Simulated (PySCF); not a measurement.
# Atomic calculation, with input and output: C⁺

- system: C⁺, configuration 1s2 2s2 3d1, multiplicity 2.
- method: unrestricted HF, x2c-QZVPPall plus 1 even-tempered diffuse shell per l, spin-free X2C-1e, Gaussian nucleus (PySCF)

**Key numbers**

- outcome: converged
- total energy: −36.640115 hartree
- ⟨S²⟩: 0.750
- ⟨L²⟩: 6.00
- SCF iterations: 5
- hardware: 1 CPU thread, shared host
- CPU time: 1.5 s (integrals apart)

**Remarks**

The driver held the occupations shell by shell, and empty p levels lie below the filled 3d. This is not the ground configuration of the species.

**Input**
```python
from pyscf import gto, scf, dft, mp, cc
import basis_set_exchange as bse
mol = gto.M(atom="C 0 0 0", charge=1, spin=1, symmetry="D2h",
            basis=gto.basis.parse(bse.get_basis("x2c-QZVPPall", elements=["C"], fmt="nwchem", augment_diffuse=1)),
            nucmod="G")
mf = scf.UHF(mol).sfx2c1e()
mf.irrep_nelec = {'Ag': (2, 2), 'B1g': (1, 0)}
mf.kernel()
```

The script is an equivalent of what the driver set up; the driver started from orbitals of its own, so the log can be shorter than this script's would be, and it computed the properties (radii, ⟨L²⟩, response) afterwards. It held the occupations shell by shell, which the script's counts by irreducible representation don't always enforce.

**Output (extracts)**
```
damping factor = 0
level_shift factor = 0
DIIS = <class 'pyscf.scf.diis.CDIIS'>
diis_start_cycle = 1
diis_space = 10
diis_damp = 0
SCF conv_tol = 1e-09
SCF conv_tol_grad = None
number electrons alpha = 3  beta = 2
cycle= 1 E= -36.6401114283502  delta_E= -6.2e-05  |g|= 0.00209  |ddm|= 0.00529
cycle= 2 E= -36.6401143467576  delta_E= -2.92e-06  |g|= 0.000487  |ddm|= 0.00116
cycle= 3 E= -36.640114526113  delta_E= -1.79e-07  |g|= 4.04e-05  |ddm|= 0.00041
cycle= 4 E= -36.640114527685  delta_E= -1.57e-09  |g|= 3.96e-06  |ddm|= 8.21e-05
cycle= 5 E= -36.640114527713  delta_E= -2.8e-11  |g|= 6.01e-07  |ddm|= 1.46e-05
converged SCF energy = -36.640114527713  <S^2> = 0.75007085  2S+1 = 2.0000709
```

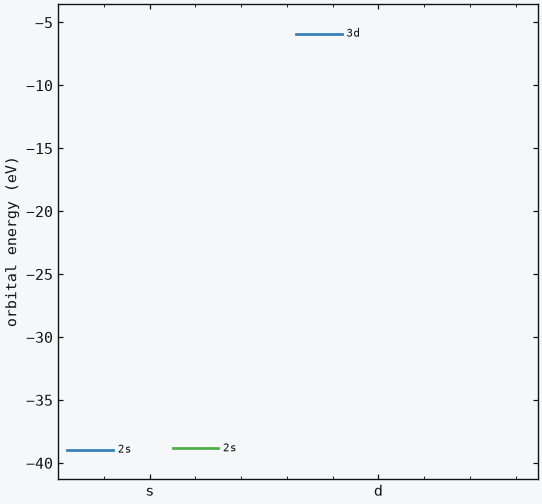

Fig. 1: Orbital energies of the mean field, from the top down to −38.9 eV, by angular momentum, α spin at the left of each column and β at the right; ×n counts the orbitals under one label. Empty levels that the record names by l alone aren't drawn. The highest filled orbital is 3d α at −5.90 eV, the lowest empty one p α at −16.6 eV.

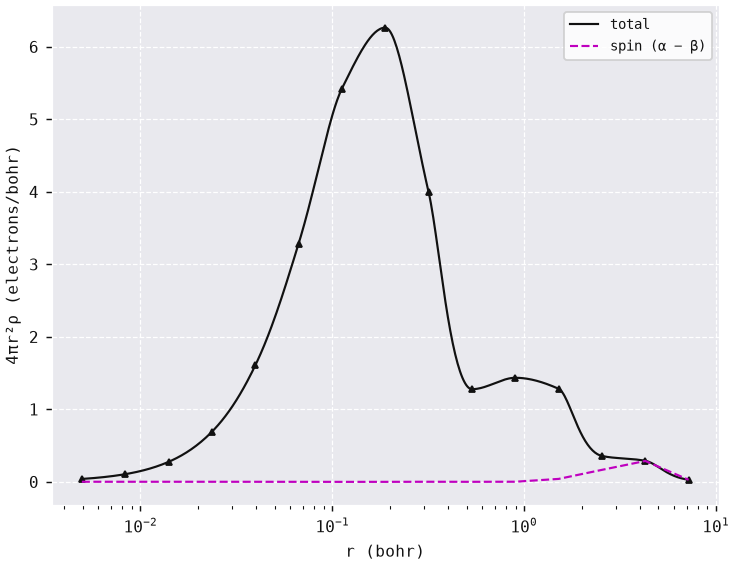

Fig. 2: Spherically averaged radial density 4πr²ρ of the mean field and its spin part; markers are the stored points, which are sparse, and the line is a monotone interpolation between them. The largest stored value is 6.26 electrons/bohr at r = 0.19 bohr. Root-mean-square radii of the shells: 1s 0.310, 2s 1.50, 3d 4.37 bohr.
